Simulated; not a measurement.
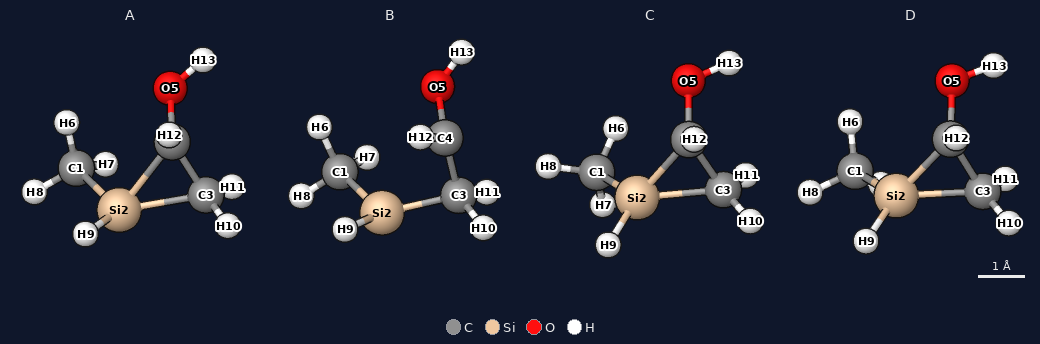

4 geometries from one relaxation of C$_{3}$H$_{8}$OSi, in shuffled order. The picture is a ball-and-stick view, seen at a tilt.

The run was meant to prepare an end point of a later path (torsion) calculation, from a guessed geometry; whether the relaxed structure still is that end point isn't judged here.

Computed with RKS PBE0-D4/6-31G. Set-up: no spin polarisation; force threshold 0.015 eV/Å; at most 40 steps.

### Put them in the order of the run, from the start to the converged end.

B, A, D, C. They are steps 0, 3, 10, 21, at +43.1 kcal/mol, +9.69 kcal/mol, +0.62 kcal/mol relative to the last. Over 20 accepted moves (21 points after the start) the energy falls by 43.1 kcal/mol. Largest force component: 5.7 eV/Å at the start, 0.008 eV/Å at the end. The line search rejected the trial step at point 15 of the run, counted from 0. The largest moves after the best rigid fit, 1.18 Å, are those of H6 and H7. By element the largest moves are H 1.18 Å, O 0.48 Å, Si 0.40 Å, C 0.37 Å. Among the contacts that change: Si2–C4 2.353 → 1.902 Å, Si2–C3 1.749 → 1.909 Å, C1–Si2 1.791 → 1.894 Å, C1–H6 1.159 → 1.094 Å. Among the angles between lasting bonds that change: Si2–C3–C4 93.3° → 66.0°, H10–C3–H11 105.0° → 113.3°, C4–C3–H10 110.3° → 117.5°. The run took 87 s on 1 thread of AMD EPYC 7R13 Processor (Zen 3) (shared host), peak memory 0.16 GiB.
